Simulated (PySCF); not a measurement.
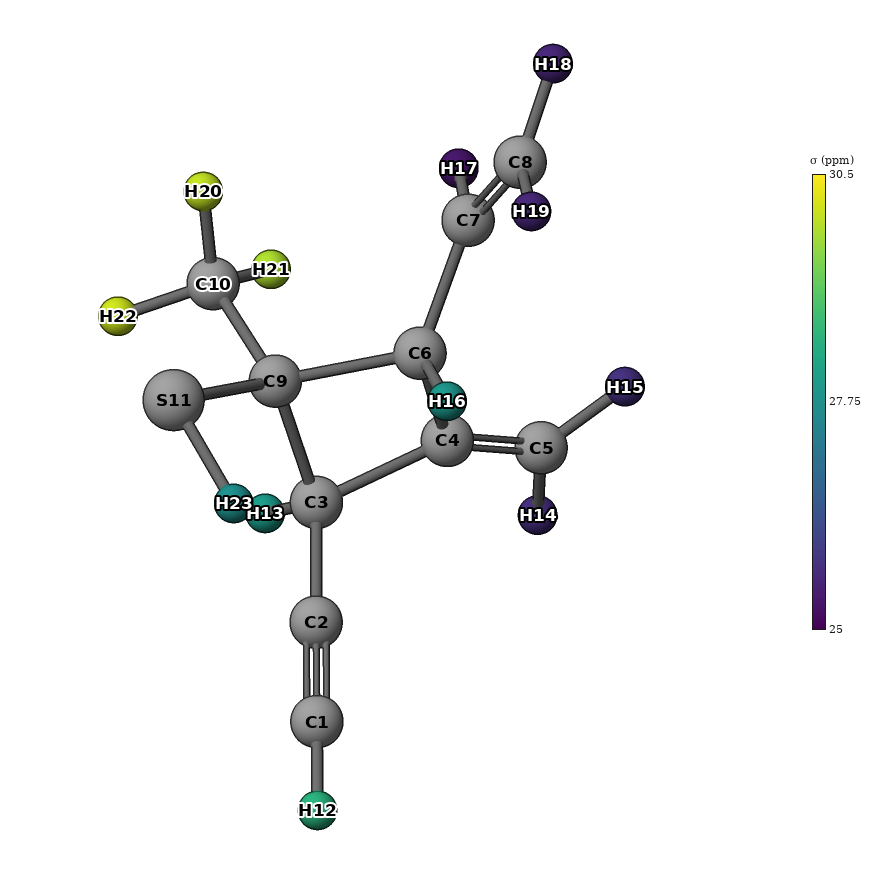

Atoms are coloured by their isotropic NMR shieldings (H only, the others grey). The geometry was computed by an optimisation with PBE0-D3(BJ)/def2-SVP. No frequency run is at hand to confirm it as a minimum. Method: GIAO PBE0/pcSseg-1 NMR shielding, non-relativistic, IEF-PCM chloroform (PySCF 2.14.0).

List the isotropic NMR shieldings of the H atoms.

```tsv
atom	σ (ppm)
H12	28.50
H13	28.00
H14	25.74
H15	25.81
H16	27.88
H17	25.35
H18	25.60
H19	25.63
H20	29.97
H21	29.83
H22	30.05
H23	27.75
```

The PBE0/pcSseg-1 NMR shielding run behind this (23 atoms in its input) took 3 min of wall time on one thread (processor not recorded).
